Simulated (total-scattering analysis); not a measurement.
# Amorphous SiC: where atoms sit, and which

The sample is amorphous SiC at 300 K, 600 atoms in a periodic box. The method: classical molecular dynamics, Vashishta potential (Vashishta, Kalia, Nakano and Rino, J. Appl. Phys. 101, 103515 (2007)). The density is 2.90 g/cm³, the mean pressure −2.3 GPa at fixed volume. All curves are averages over 8.0 ps. How it was made: 600 atoms placed at random at 2.9 g/cm³, melted at 5000 K for 8 ps, cooled at 100 K/ps. So fast a quench leaves no time for crystals.

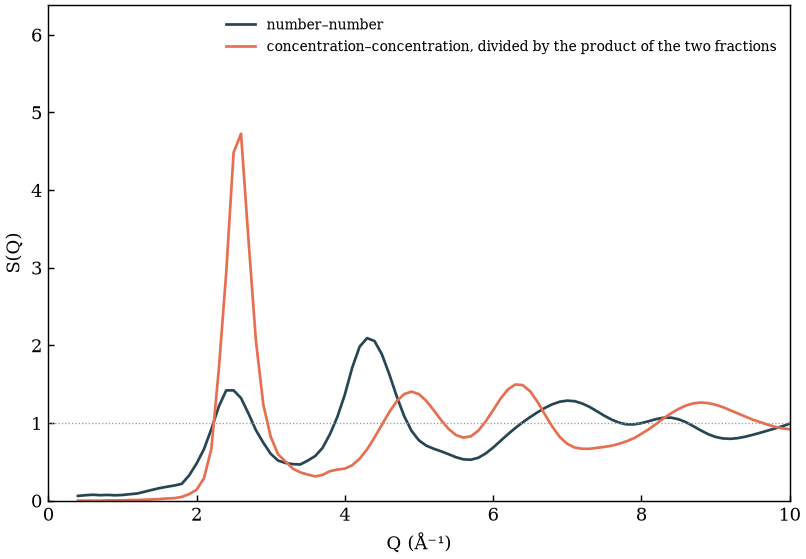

The number–number function only asks where atoms sit, not which kind they are. It is highest at 4.32 Å⁻¹. The concentration function asks how Si and C are spread over those places. Its peak of 4.8 at 2.57 Å⁻¹ means that they alternate, in waves of 2π/2.57 = 2.4 Å (like atoms, both kinds taken together, are mostly 3.1 Å apart). In a random mix it would be 1 at every Q.

Values given without a source come from calculations.

Cost of the run (LAMMPS, dynamics of 69137 steps in all, SiC, 600 atoms): 2.9 min of wall time on 1 thread of Intel Xeon 6975P-C (Granite Rapids), shared host.
